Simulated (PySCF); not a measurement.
HF (charge −1, doublet)

```yaml
atoms:
  - { symbol: H, position_ang: [0.0000, 0.0000, -0.9002] }
  - { symbol: F, position_ang: [0.0000, 0.0000, 0.0478] }
```

Method: PySCF 2.14.0, PBE0/aug-cc-pVDZ-DK/X2C, spin-free X2C-1e, Gaussian nucleus, at a bond length of 0.948 Å.

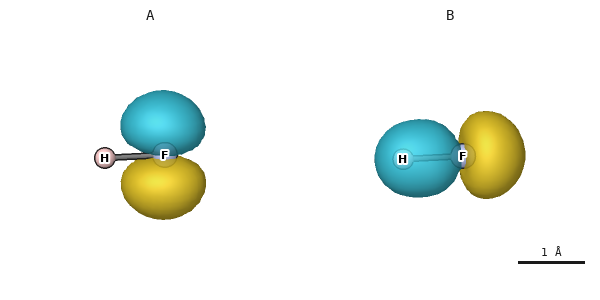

Figure 1. Two frontier β-spin orbitals, each drawn at the value that holds 80 % of its norm (yellow and cyan are the two phases), in no order; of a degenerate pair one member is drawn.

Name the orbitals and rank them from lowest to highest energy.

Orbital B: σ, occupied in this spin, −9.90 eV; mainly on F (75 %).
Orbital A: π, occupied in this spin, −6.34 eV; mainly on F (100 %).

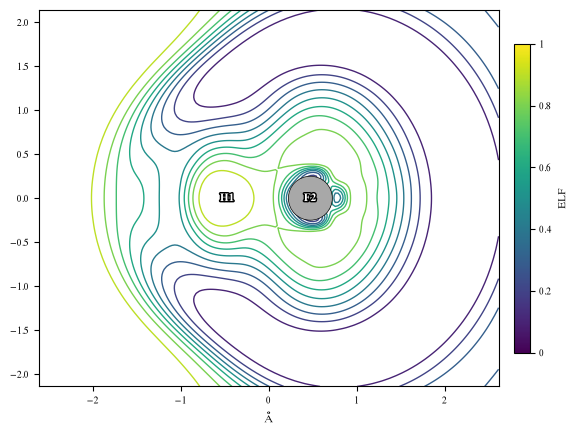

Figure 2. Electron localisation function on a plane that holds the molecular axis. Grey discs cover the atomic cores.

Read the bonding off the picture.

Atoms in the plane: H and F. F–H (0.95 Å): the ELF climbs to about 1 towards the hydrogen, as it does in any bond to H (an ordinary covalent bond to hydrogen). The ELF also peaks beside F2, away from the bonds: non-bonding electrons, paired or unpaired.
